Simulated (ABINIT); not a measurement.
## ZnH: phonon calculation (part 1 of 2)

The run: phonon calculation of ZnH (Pm-3m, 2 atoms in the cell). Method and program: Kohn-Sham DFT of a periodic cell, LDA-Teter, JTH PAW LDA v2.0, no spin polarisation (ABINIT 10.8.3).

The structure was built on a prototype by a generator; it need not be a known phase.

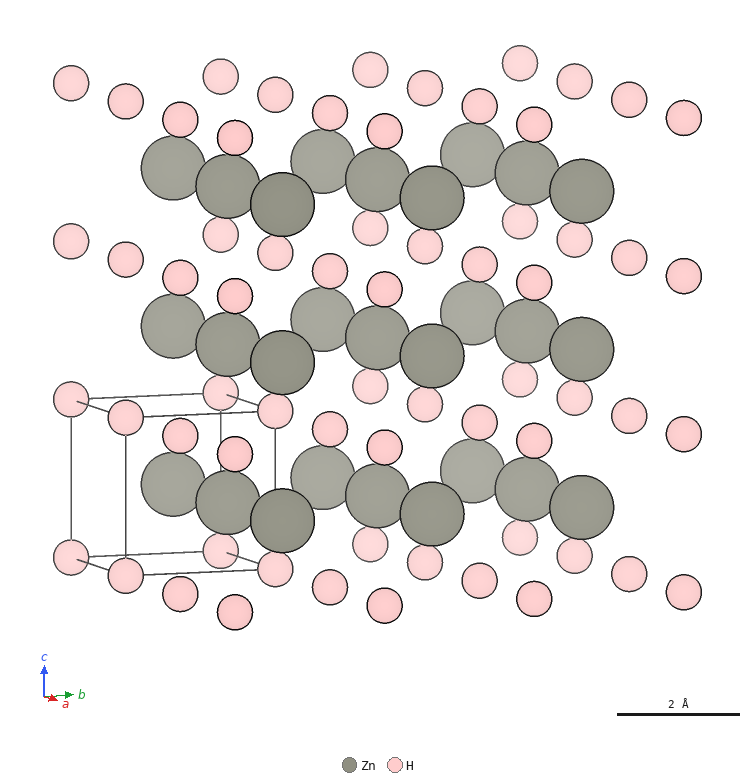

Figure 1. The input geometry (ball-and-stick view of the cell of the calculation, repeated 3 × 3 × 3, seen slightly off an axis). An atom can appear more than once, as a periodic image.

## The input
```
ndtset 2

pp_dirpath "./"
pseudos "Zn.LDA_PW-JTH.xml, H.LDA_PW-JTH.xml"

acell 3*1.0 Angstrom
rprim
     2.6220027400     0.0000000000     0.0000000000
     0.0000000000     2.6220027400     0.0000000000
     0.0000000000     0.0000000000     2.6220027400
ntypat 2
znucl 30 1
natom 2
typat 1 2
chkprim 0
chksymtnons 0
tolsym 1.0e-6
xred
            1/2            1/2            1/2
            0.0            0.0            0.0

ecut 25.0
pawecutdg 47.0
ecutsm 0.5

ngkpt 8 8 8
nshiftk 1
shiftk 0.5 0.5 0.5

ixc 1

nband 15
occopt 3
tsmear 0.05 eV

nstep 80

prteig 0
prtebands 0
prtwf 0
prtden 0
prtpot 0

kptopt1 1
tolvrs1 1.0e-11
prtwf1 1
tolwfr1 1.0e-14
nbdbuf1 4
nline1 6

rfphon2 1
rfatpol2 1 2
rfdir2 1 1 1
getwfk2 1
kptopt2 2
nqpt2 1
qpt2 0.0 0.0 0.0
tolvrs2 1.0e-8
```

## File mrgddb.in
```
merged_DDB
ZnH
2
runo_DS1_DDB
runo_DS2_DDB
```

## File anaddb.abi
```
ddb_filepath "merged_DDB"
output_file "anaddb.abo"
outdata_prefix "ana"
asr 2
chneut 0
dipdip 0
dieflag 0
enunit 0
eivec 1
nph1l 1
qph1l 0.0 0.0 0.0 1.0
```

Command:
```bash
abinit run.abi > log 2>&1
mrgddb < mrgddb.in > mrgddb.log 2>&1
anaddb anaddb.abi > anaddb.log 2>&1
```

## Log
```
.Version 10.8.3 of ABINIT
 DATASET    1 : space group Pm -3 m (#221); Bravais cP (primitive cubic)
================================================================================
 Values of the parameters that define the memory need for DATASET  1.
     intxc =       0    ionmov =       0      iscf =      17    lmnmax =      18
     lnmax =       6     mgfft =      24  mpssoang =       3    mqgrid =    3001
     natom =       2  nloc_mem =       2    nspden =       1   nspinor =       1
    nsppol =       1      nsym =      48    n1xccc =       1    ntypat =       2
    occopt =       3   xclevel =       1
       mpw =         742          nfft =       13824          nkpt =          20
 PAW method is used; the additional fine FFT grid is defined by:
   mgfftf=        32    nfftf =     32768
================================================================================
================================================================================

 DATASET    2 : space group Pm -3 m (#221); Bravais cP (primitive cubic)
================================================================================
 Values of the parameters that define the memory need for DATASET  2 (RF).
     intxc =       0      iscf =       7    lmnmax =      18     lnmax =       6
     mgfft =      24  mpssoang =       3    mqgrid =    3001     natom =       2
  nloc_mem =       2    nspden =       1   nspinor =       1    nsppol =       1
      nsym =      48    n1xccc =       1    ntypat =       2    occopt =       3
   xclevel =       1
      nfft =       13824          nkpt =         256
================================================================================
================================================================================

--------------------------------------------------------------------------------
------------- Echo of variables that govern the present computation ------------
--------------------------------------------------------------------------------
 -outvars: echo values of preprocessed input variables --------
            acell      1.8897261259E+00  1.8897261259E+00  1.8897261259E+00 Bohr
              amu      6.53900000E+01  1.00794000E+00
          chkprim           0
      chksymtnons           0
             ecut      2.50000000E+01 Hartree
           ecutsm      5.00000000E-01 Hartree
           getwfk1          0
           getwfk2          1
             iscf1         17
             iscf2          7
           jdtset        1    2
                       outvar_i_n : Printing only first  50 k-points.
           kptopt1          1
           kptopt2          2
         kptrlatt        8    0    0      0    8    0      0    0    8
          kptrlen      3.96389366E+01
            natom           2
            nband1         15
            nband2         15
           nbdbuf1          4
           nbdbuf2          2
           ndtset           2
            ngfft          24      24      24
          ngfftdg          32      32      32
             nkpt1         20
             nkpt2        256
            nline1          6
            nline2          4
             nqpt1          0
             nqpt2          1
            nstep          80
             nsym          48
           ntypat           2
                       prtocc : prtvol=0, do not print more k-points.
           occopt           3
        optdriver1          0
        optdriver2          1
        pawecutdg      4.70000000E+01 Hartree
           prtden           0
        prtebands           0
           prteig           0
            prtwf1          1
            prtwf2          0
           rfphon1          0
           rfphon2          1
            rprim      2.6220027400E+00  0.0000000000E+00  0.0000000000E+00
                       0.0000000000E+00  2.6220027400E+00  0.0000000000E+00
                       0.0000000000E+00  0.0000000000E+00  2.6220027400E+00
           shiftk      5.00000000E-01  5.00000000E-01  5.00000000E-01
          spgroup         221
           tolsym      1.00000000E-06
           tolvrs1     1.00000000E-11
           tolvrs2     1.00000000E-08
           tolwfr1     1.00000000E-14
           tolwfr2     0.00000000E+00
           tsmear      1.83746611E-03 Hartree
            typat      1  2
           useylm           1
                       outvars : Printing only first  50 k-points.
           xangst      1.3110013700E+00  1.3110013700E+00  1.3110013700E+00
                       0.0000000000E+00  0.0000000000E+00  0.0000000000E+00
            xcart      2.4774335400E+00  2.4774335400E+00  2.4774335400E+00
                       0.0000000000E+00  0.0000000000E+00  0.0000000000E+00
             xred      5.0000000000E-01  5.0000000000E-01  5.0000000000E-01
                       0.0000000000E+00  0.0000000000E+00  0.0000000000E+00
            znucl       30.00000    1.00000

================================================================================

 chkinp: Checking input parameters for consistency, jdtset=   1.

 chkinp: Checking input parameters for consistency, jdtset=   2.

================================================================================
== DATASET  1 ==================================================================

--- !DatasetInfo
iteration_state: {dtset: 1, }
dimensions: {natom: 2, nkpt: 20, mband: 15, nsppol: 1, nspinor: 1, nspden: 1, mpw: 742, }
cutoff_energies: {ecut:  25.0, pawecutdg:  47.0, }
electrons: {nelect:   1.30000000E+01, charge:   0.00000000E+00, occopt:   3.00000000E+00, tsmear:   1.83746611E-03, }
meta: {optdriver: 0, ionmov: 0, optcell: 0, iscf: 17, paral_kgb: 0, }
...

 Exchange-correlation functional for the present dataset will be:
  LDA: new Teter (4/93) with spin-polarized option - ixc=1
  S. Goedecker, M. Teter, J. Huetter, PRB 54, 1703 (1996)

 Real(R)+Recip(G) space primitive vectors, cartesian coordinates (Bohr,Bohr^-1):
 R(1)=  4.9548671  0.0000000  0.0000000  G(1)=  0.2018218  0.0000000  0.0000000
 R(2)=  0.0000000  4.9548671  0.0000000  G(2)=  0.0000000  0.2018218  0.0000000
 R(3)=  0.0000000  0.0000000  4.9548671  G(3)=  0.0000000  0.0000000  0.2018218
 Unit cell volume ucvol=  1.2164549E+02 bohr^3
 Angles (23,13,12)=  9.00000000E+01  9.00000000E+01  9.00000000E+01 degrees

 Coarse grid specifications (used for wave-functions):

 getcut: wavevector=  0.0000  0.0000  0.0000  ngfft=  24  24  24
         ecut(hartree)=     25.000   => boxcut(ratio)=   2.15201

 Fine grid specifications (used for densities):

 getcut: wavevector=  0.0000  0.0000  0.0000  ngfft=  32  32  32
         ecut(hartree)=     47.000   => boxcut(ratio)=   2.09269

--- Pseudopotential description ------------------------------------------------
- pspini: atom type   1  psp file is ./Zn.LDA_PW-JTH.xml
 Pseudopotential format is: paw10
 basis_size (lnmax)=  6 (lmn_size= 18), orbitals=   0   0   1   1   2   2
 Spheres core radius: rc_sph= 2.30769763
 Shapefunction is SIN type: shapef(r)=[sin(pi*r/rshp)/(pi*r/rshp)]**2
 Radius for shape functions =  1.80965103
 Compensation charge density is not taken into account in XC energy/potential

- pspini: atom type   2  psp file is ./H.LDA_PW-JTH.xml
 Pseudopotential format is: paw10
 basis_size (lnmax)=  3 (lmn_size=  5), orbitals=   0   0   1
 Spheres core radius: rc_sph= 0.99495033
 Shapefunction is SIN type: shapef(r)=[sin(pi*r/rshp)/(pi*r/rshp)]**2
 Radius for shape functions =  0.79672474
 Compensation charge density is not taken into account in XC energy/potential

   9.90711476E+01                                ecore*ucvol(ha*bohr**3)
--------------------------------------------------------------------------------

================================================================================

--- !BeginCycle
iteration_state: {dtset: 1, }
solver: {iscf: 17, nstep: 80, nline: 6, wfoptalg: 10, }
tolerances: {tolwfr: 1.00E-14, tolvrs: 1.00E-11, }
...

     iter   Etot(hartree)      deltaE(h)  residm     nres2
 ETOT  1  -64.590350043989    -6.459E+01 5.739E+00 2.830E+00
 ETOT  2  -65.065553537334    -4.752E-01 1.069E-02 1.912E+00
 ETOT  3  -65.056072556071     9.481E-03 6.843E-02 9.393E-02
 ETOT  4  -65.056149914493    -7.736E-05 2.303E-03 3.882E-02
 ETOT  5  -65.056116888589     3.303E-05 3.740E-04 1.360E-02
 ETOT  6  -65.056123575438    -6.687E-06 3.441E-04 3.845E-04
 ETOT  7  -65.056160176236    -3.660E-05 9.159E-06 2.488E-04
 ETOT  8  -65.056160228059    -5.182E-08 2.270E-08 2.676E-04
 ETOT  9  -65.056162209975    -1.982E-06 2.361E-05 5.453E-04
 ETOT 10  -65.056160583221     1.627E-06 3.451E-06 7.570E-05
 ETOT 11  -65.056160473709     1.095E-07 5.271E-08 4.605E-05
 ETOT 12  -65.056160351057     1.227E-07 1.346E-07 2.364E-05
 ETOT 13  -65.056160262056     8.900E-08 5.125E-07 8.870E-07
 ETOT 14  -65.056160265583    -3.527E-09 2.664E-08 6.390E-07
 ETOT 15  -65.056160268123    -2.540E-09 4.603E-08 4.375E-07
 ETOT 16  -65.056160269237    -1.114E-09 2.249E-08 1.916E-07
 ETOT 17  -65.056160271040    -1.802E-09 1.813E-09 2.678E-07
 ETOT 18  -65.056160270086     9.530E-10 1.470E-09 8.541E-08
 ETOT 19  -65.056160269989     9.740E-11 1.572E-10 3.685E-08
 ETOT 20  -65.056160270038    -4.908E-11 5.076E-11 4.768E-08
 ETOT 21  -65.056160270093    -5.534E-11 1.496E-11 5.626E-08
 ETOT 22  -65.056160270125    -3.180E-11 5.244E-11 4.145E-08
 ETOT 23  -65.056160270115     1.070E-11 1.662E-12 4.024E-08
 ETOT 24  -65.056160270113     2.075E-12 1.464E-13 3.906E-08
 ETOT 25  -65.056160270126    -1.306E-11 1.400E-12 4.206E-08
 ETOT 26  -65.056160270150    -2.434E-11 2.460E-12 4.590E-08
 ETOT 27  -65.056160269880     2.701E-10 8.597E-10 2.720E-09
 ETOT 28  -65.056160269867     1.322E-11 6.612E-11 1.948E-10
 ETOT 29  -65.056160269870    -3.382E-12 7.406E-12 2.421E-10
 ETOT 30  -65.056160269870    -2.416E-13 9.635E-13 1.116E-10
 ETOT 31  -65.056160269870    -5.684E-14 8.696E-13 9.582E-12
 ETOT 32  -65.056160269870     1.421E-13 3.630E-13 3.596E-11
 ETOT 33  -65.056160269870    -2.274E-13 9.928E-15 3.265E-11
 ETOT 34  -65.056160269870     4.832E-13 9.870E-15 3.755E-11
 ETOT 35  -65.056160269870    -2.842E-13 5.178E-14 3.182E-11
 ETOT 36  -65.056160269870    -2.274E-13 9.979E-15 4.110E-11
 ETOT 37  -65.056160269870     1.990E-13 2.429E-14 3.012E-11
 ETOT 38  -65.056160269870     7.105E-14 3.736E-13 6.306E-13
 ETOT 39  -65.056160269871    -6.821E-13 9.955E-15 2.882E-14

 At SCF step   39  max residual=  9.96E-15 < tolwfr=  1.00E-14 AND nres2   =  2.88E-14 < tolvrs=  1.00E-11 =>converged.

 Cartesian components of stress tensor (hartree/bohr^3)
  sigma(1 1)= -1.05019055E-05  sigma(3 2)=  0.00000000E+00
  sigma(2 2)= -1.05019055E-05  sigma(3 1)=  0.00000000E+00
  sigma(3 3)= -1.05019055E-05  sigma(2 1)=  0.00000000E+00

--- !ResultsGS
iteration_state: {dtset: 1, }
comment   : Summary of ground state results
lattice_vectors:
- [  4.9548671,   0.0000000,   0.0000000, ]
- [  0.0000000,   4.9548671,   0.0000000, ]
- [  0.0000000,   0.0000000,   4.9548671, ]
lattice_lengths: [   4.95487,    4.95487,    4.95487, ]
lattice_angles: [ 90.000,  90.000,  90.000, ] # degrees, (23, 13, 12)
lattice_volume:   1.2164549E+02
convergence: {deltae: -6.821E-13, res2:  2.882E-14, residm:  9.955E-15, diffor: null, }
etotal    :  -6.50561603E+01
entropy   :   0.00000000E+00
fermie    :   3.49899315E-01
cartesian_stress_tensor: # hartree/bohr^3
- [ -1.05019055E-05,   0.00000000E+00,   0.00000000E+00, ]
- [  0.00000000E+00,  -1.05019055E-05,   0.00000000E+00, ]
- [  0.00000000E+00,   0.00000000E+00,  -1.05019055E-05, ]
pressure_GPa:   3.0898E-01
xred      :
- [  5.0000E-01,   5.0000E-01,   5.0000E-01, Zn]
- [  0.0000E+00,   0.0000E+00,   0.0000E+00,  H]
cartesian_forces: # hartree/bohr
- [ -0.00000000E+00,  -0.00000000E+00,  -0.00000000E+00, ]
- [ -0.00000000E+00,  -0.00000000E+00,  -0.00000000E+00, ]
force_length_stats: {min:   0.00000000E+00, max:   0.00000000E+00, mean:   0.00000000E+00, }
...

 Integrated electronic density in atomic spheres:
 ------------------------------------------------
 Atom  Sphere_radius  Integrated_density
    1        2.30770         10.79962149
    2        0.99495          0.35970038

================================================================================

 ----iterations are completed or convergence reached----

 Mean square residual over all n,k,spin=   56.723E-16; max=  99.551E-16
 reduced coordinates (array xred) for    2 atoms
       0.500000000000      0.500000000000      0.500000000000
       0.000000000000      0.000000000000      0.000000000000
 rms dE/dt=  0.0000E+00; max dE/dt=  0.0000E+00; dE/dt below (all hartree)
    1       0.000000000000      0.000000000000      0.000000000000
    2       0.000000000000      0.000000000000      0.000000000000

 cartesian coordinates (angstrom) at end:
    1      1.31100137000000     1.31100137000000     1.31100137000000
    2      0.00000000000000     0.00000000000000     0.00000000000000

 cartesian forces (hartree/bohr) at end:
    1     -0.00000000000000    -0.00000000000000    -0.00000000000000
    2     -0.00000000000000    -0.00000000000000    -0.00000000000000
 frms,max,avg= 0.0000000E+00 0.0000000E+00   0.000E+00  0.000E+00  0.000E+00 h/b
```

The LDA-Teter phonon run behind this needed 25 s on one thread of Intel Xeon 6975P-C (Granite Rapids). The host was shared, so the time is rough.
